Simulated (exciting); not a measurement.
**Ca K-edge absorption of CsCaF3, all-electron BSE**

Wanted: the near-edge spectrum and the bound core excitons at the Ca K edge of CsCaF3.

Method: X-ray absorption, core-level Bethe-Salpeter equation, exchange and statically screened direct term, Tamm-Dancoff, all-electron LAPW+lo LDA, in exciting sodium.

### 1. The structure

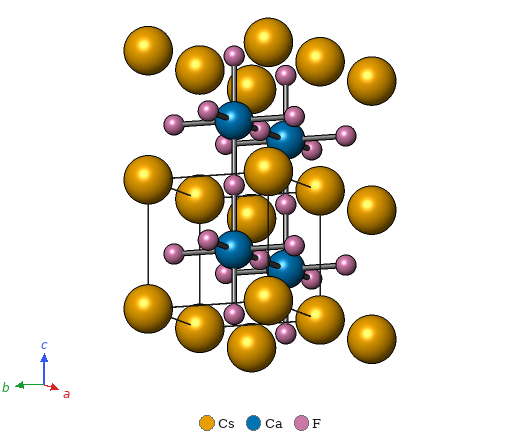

The starting structure, seen from a free direction (caesium orange, calcium blue, fluorine pink). 2×1×2 cells are drawn. Some periodic images of atoms are drawn too.

Structure file:

```xyz
5
Lattice="4.5205 0.0000 0.0000 0.0000 4.5205 0.0000 0.0000 0.0000 4.5205" Properties=species:S:1:pos:R:3 pbc="T T T"
Cs    0.0000    0.0000    0.0000
Ca    2.2603    2.2603    2.2603
F     2.2603    2.2603    0.0000
F     2.2603    0.0000    2.2603
F     0.0000    2.2603    2.2603
```

Differences between curves are given as r.m.s. difference over r.m.s. height.

### 2. The self-consistent potential

The species files are the program's own, with muffin-tin radii set in the input.

The input, input.xml:

```
<input>
  <title>CsCaF3</title>
  <structure speciespath="." autormt="false" epslat="1.0e-5">
    <crystal>
      <basevect>8.5425655830 0.0000000000 0.0000000000</basevect>
      <basevect>0.0000000000 8.5425655830 0.0000000000</basevect>
      <basevect>0.0000000000 0.0000000000 8.5425655830</basevect>
    </crystal>
    <species speciesfile="Cs.xml" rmt="2.464">
      <atom coord="0.0000000000 0.0000000000 0.0000000000"/>
    </species>
    <species speciesfile="Ca.xml" rmt="2.464">
      <atom coord="0.5000000000 0.5000000000 0.5000000000"/>
    </species>
    <species speciesfile="F.xml" rmt="1.679">
      <atom coord="0.5000000000 0.5000000000 0.0000000000"/>
      <atom coord="0.5000000000 0.0000000000 0.5000000000"/>
      <atom coord="0.0000000000 0.5000000000 0.5000000000"/>
    </species>
  </structure>
  <groundstate do="fromscratch" xctype="LDA_PW" ngridk="3 3 3" rgkmax="7" gmaxvr="14" nempty="8" swidth="0.001" maxscl="100" epsengy="1e-5"/>
</input>
```

Run with:

```console
$ OMP_NUM_THREADS=1 mpirun -n 4 exciting
```

What it wrote:

```text
EXCITING SODIUM started
********************************************************************************
* Ground-state run starting from atomic densities                              *
********************************************************************************
+ Starting initialization                                                      +
 Lattice vectors (cartesian) :
      8.5425655830      0.0000000000      0.0000000000
      0.0000000000      8.5425655830      0.0000000000
      0.0000000000      0.0000000000      8.5425655830
 Reciprocal lattice vectors (cartesian) :
      0.7355150214      0.0000000000      0.0000000000
      0.0000000000      0.7355150214      0.0000000000
      0.0000000000      0.0000000000      0.7355150214
 Unit cell volume                           :     623.3973688726
 Brillouin zone volume                      :       0.3979006422
 Species :    1 (Cs)
     parameters loaded from                 :    Cs.xml
     name                                   :    caesium
     nuclear charge                         :     -55.00000000
     electronic charge                      :      55.00000000
     atomic mass                            :  242271.81440000
     muffin-tin radius                      :       2.46400000
     # of radial points in muffin-tin       :     600
     atomic positions (lattice) :
       1 :   0.00000000  0.00000000  0.00000000
 Species :    2 (Ca)
     parameters loaded from                 :    Ca.xml
     name                                   :    calcium
     nuclear charge                         :     -20.00000000
     electronic charge                      :      20.00000000
     atomic mass                            :   73057.72470000
     muffin-tin radius                      :       2.46400000
     # of radial points in muffin-tin       :     350
     atomic positions (lattice) :
       1 :   0.50000000  0.50000000  0.50000000
 Species :    3 (F)
     parameters loaded from                 :    F.xml
     name                                   :    fluorine
     nuclear charge                         :      -9.00000000
     electronic charge                      :       9.00000000
     atomic mass                            :   34631.97043000
     muffin-tin radius                      :       1.67900000
     # of radial points in muffin-tin       :     250
     atomic positions (lattice) :
       1 :   0.50000000  0.50000000  0.00000000
       2 :   0.50000000  0.00000000  0.50000000
       3 :   0.00000000  0.50000000  0.50000000
 Total number of atoms per unit cell        :       5
 Spin treatment                             :    spin-unpolarised
 Number of Bravais lattice symmetries       :      48
 Number of crystal symmetries               :      48
 k-point grid                               :       3    3    3
 Total number of k-points                   :       4
 k-point set is reduced with crystal symmetries
 R^MT_min * |G+k|_max (rgkmax)              :       7.00000000
 Species with R^MT_min                      :       3 (F)
 Maximum |G+k| for APW functions            :       4.16914830
 Maximum |G| for potential and density      :      14.00000000
 G-vector grid sizes                        :      40    40    40
 Total number of G-vectors                  :   28887
 Maximum angular momentum used for
     APW functions                          :       8
     computing H and O matrix elements      :       8
     potential and density                  :       8
     inner part of muffin-tin               :       2
 Total nuclear charge                       :    -102.00000000
 Total electronic charge                    :     102.00000000
 Total core charge                          :      52.00000000
 Total valence charge                       :      50.00000000
 Number of empty states                     :       8
 Total number of valence states             :      34
 Maximum Hamiltonian size                   :     822
 Maximum number of plane-waves              :     784
 Total number of local-orbitals             :      38
 Exchange-correlation type                  :       3
     Perdew-Wang, Phys. Rev. B 45, 13244 (1992)
 Smearing scheme                            :    Gaussian
 Smearing width                             :       0.00100000
 Using multisecant Broyden potential mixing
+ Ending initialization                                                        +
********************************************************************************
* Groundstate module started                                                   *
********************************************************************************
 Output level for this task is set to normal
+ Self-consistent loop started                                                 +
 Density and potential initialised from atomic data
+ SCF iteration number :    1                                                  +
 Total energy                               :     -8762.75751863
 _______________________________________________________________
 Fermi energy                               :         0.07471632
 Kinetic energy                             :      9269.54075149
 Coulomb energy                             :    -17780.92704439
 Exchange energy                            :      -242.46711440
 Correlation energy                         :        -8.90411134
 DOS at Fermi energy (states/Ha/cell)       :         0.00000000
 Electron charges :
     core                                   :        52.00000000
     core leakage                           :         0.00011943
     valence                                :        50.00000000
     interstitial                           :         5.64022266
     charge in muffin-tin spheres :
                  atom     1    Cs          :        52.05559815
                  atom     2    Ca          :        18.22791376
                  atom     3     F          :         8.69208848
                  atom     4     F          :         8.69208848
                  atom     5     F          :         8.69208848
     total charge in muffin-tins            :        96.35977734
     total charge                           :       102.00000000
 Estimated fundamental gap                  :         0.30133159
        valence-band maximum at    1      0.0000  0.0000  0.0000
     conduction-band minimum at    1      0.0000  0.0000  0.0000
[... further iterations ...]
| Convergence targets achieved. Performing final SCF iteration                 +
 Total energy                               :     -8761.45223752
 _______________________________________________________________
 Fermi energy                               :         0.12113396
 Kinetic energy                             :      9267.65007270
 Coulomb energy                             :    -17778.36581555
 Exchange energy                            :      -241.85717981
 Correlation energy                         :        -8.87931485
 DOS at Fermi energy (states/Ha/cell)       :         0.00000000
 Electron charges :
     core                                   :        52.00000000
     core leakage                           :         0.00011763
     valence                                :        50.00000000
     interstitial                           :         6.20151743
     charge in muffin-tin spheres :
                  atom     1    Cs          :        52.22594383
                  atom     2    Ca          :        18.34832392
                  atom     3     F          :         8.40807161
                  atom     4     F          :         8.40807161
                  atom     5     F          :         8.40807161
     total charge in muffin-tins            :        95.79848257
     total charge                           :       102.00000000
 Estimated fundamental gap                  :         0.25179619
        valence-band maximum at    1      0.0000  0.0000  0.0000
     conduction-band minimum at    1      0.0000  0.0000  0.0000
+ Self-consistent loop stopped                                                 +
 STATE.OUT is written
********************************************************************************
* Groundstate module stopped                                                   *
********************************************************************************
 Total time spent (seconds)                 :        37.88
- CAUTION! Warnings have been written in file WARNING.OUT !                    -
| EXCITING SODIUM stopped                                                      =
```

Wall time 39 s (4 MPI ranks of Arm Neoverse V2, shared host).

The warnings file holds hints only, no warning.

The mesh shows a gap of 6.85 eV. Core levels (Dirac, from the valence top):

| atom | level | energy (eV) |
| --- | --- | --- |
| Ca | 1s1/2 | -3925.6 |
| Ca | 2s1/2 | -401.1 |
| Ca | 2p1/2 | -325.0 |
| Ca | 2p3/2 | -321.3 |

### 3. A richer basis for the empty states

Each species file gets more local orbitals, built from u and its energy derivative at 0.15 Ha and u at 0.9 Ha.

input.xml is that of step 2.

The input, SPECIES.xml, added lines:

```
<lo l="L">  <!-- L = 0, 1, 2, and 3 from Cs on -->
  <wf matchingOrder="0" trialEnergy="0.1500" searchE="false"/>
  <wf matchingOrder="1" trialEnergy="0.1500" searchE="false"/>
  <wf matchingOrder="0" trialEnergy="0.9000" searchE="false"/>
</lo>
```

Run with:

```console
$ OMP_NUM_THREADS=1 mpirun -n 4 exciting
```

What it wrote:

```text
EXCITING SODIUM started
********************************************************************************
* Ground-state run starting from atomic densities                              *
********************************************************************************
+ Starting initialization                                                      +
[... lattice and species ...]
 Spin treatment                             :    spin-unpolarised
 Number of Bravais lattice symmetries       :      48
[...]
+ Self-consistent loop stopped                                                 +
 STATE.OUT is written
********************************************************************************
* Groundstate module stopped                                                   *
********************************************************************************
 Total time spent (seconds)                 :        36.66
- CAUTION! Warnings have been written in file WARNING.OUT !                    -
| EXCITING SODIUM stopped                                                      =
[key lines of the parts left out:]
Total energy                               :     -8761.45410348
Fermi energy                               :         0.12154264
```

Wall time 38 s (4 MPI ranks).

Against the first ground state the total energy moves by -10 meV an atom and the gap by -0.01 eV.

(Continued in part 2 of 2.)

[Banner, clock and machine lines of the logs are left out without a mark of their own.]

[Logs are printed without paths, hosts, clocks, repeated set-up lines and the standing remarks that a program may print on its own settings, such as how far it seeks lower states.]

[Hosts, paths, dates, database ids (printed as entryN), source tags and the programs' standing remarks are cut or masked in the printed files.]
